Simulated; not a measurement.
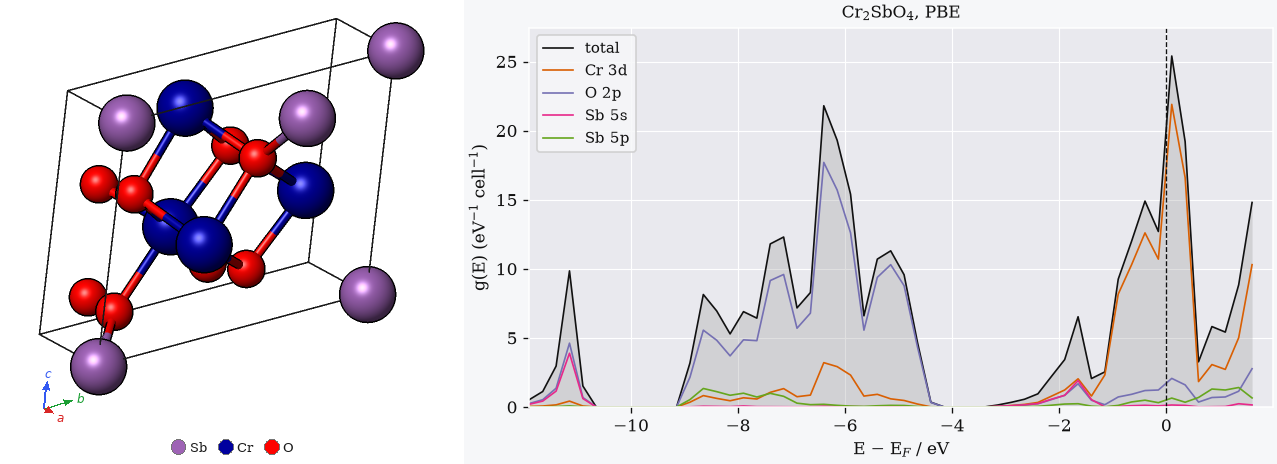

(Drawn from a calculation with the program.)

Density of states, beside the structure. Energies are counted from the Fermi level. The partial curves are projected on Löwdin-orthogonalised atomic shells.

This input was run:

```
crystal:
  lattice:
    - [-0.037623, 4.311007, 4.304711]
    - [4.29719, -0.049514, 4.316602]
    - [4.169835, 4.195542, 0.077842]
  atoms:
    - { symbol: Sb, position: [0.993318, 0.006527, 0.989854] }
    - { symbol: Sb, position: [0.245097, 0.240595, 0.261871] }
    - { symbol: Cr, position: [0.617366, 0.631114, 0.633648] }
    - { symbol: Cr, position: [0.131335, 0.61774, 0.625795] }
    - { symbol: Cr, position: [0.634443, 0.617342, 0.129144] }
    - { symbol: Cr, position: [0.632986, 0.130446, 0.620912] }
    - { symbol: O, position: [0.385198, 0.388761, 0.369612] }
    - { symbol: O, position: [0.417926, 0.864574, 0.848831] }
    - { symbol: O, position: [0.385414, 0.380461, 0.843246] }
    - { symbol: O, position: [0.872202, 0.403346, 0.86802] }
    - { symbol: O, position: [0.843388, 0.391935, 0.376965] }
    - { symbol: O, position: [0.865724, 0.868857, 0.867647] }
    - { symbol: O, position: [0.378989, 0.836978, 0.390085] }
    - { symbol: O, position: [0.862414, 0.870886, 0.402457] }
kpoints:
  mp_grid: { grid: [4, 4, 4], shift: [0.0, 0.5, 0.5] }
magnetization:
  spin_polarized: false
scf:
  occupations: { method: fermi_dirac }
  lower_state_search: "off"
  max_iter: 200
hamiltonian:
  pseudopotentials: { kind: paw }
  xc: pbe
basis:
  ecutwfc: 420
  fft_grid_basis: typed
output:
  forces: true
  stress: true
  eigenvalues: true
  populations: true
  elf: true
  write_potential: true
  volumetric_format: npy
  dos:
    e_range: [-12, 8]
    de: 0.05
    projected: { site_lists: { Cr: [Cr], O: [O], Sb: [Sb] } }
checkpoint:
  read: saved_state
```

Q: What is the density of states at the Fermi level?

A: It is a metal. The density of states at the Fermi level is about 19 per eV and cell (mean within 0.25 eV), or 1.4 per atom.

Q: Which states dominate at the Fermi level?

A: By projected weight, the states within 0.3 eV of the Fermi level are Cr 3d (85 %).

The run has no spin polarisation, so a magnetic state may lie lower. The structure was built from a prototype or by substitution, so it need not be a known phase. The atoms aren't at rest in this cell (largest force 3.5 eV/Å), so the relaxed material can differ. The cell is at 11 GPa in this functional.

The run behind this (14 atoms in its input) took 60 s of wall time on 2 threads (processor not recorded). The program was a development build.
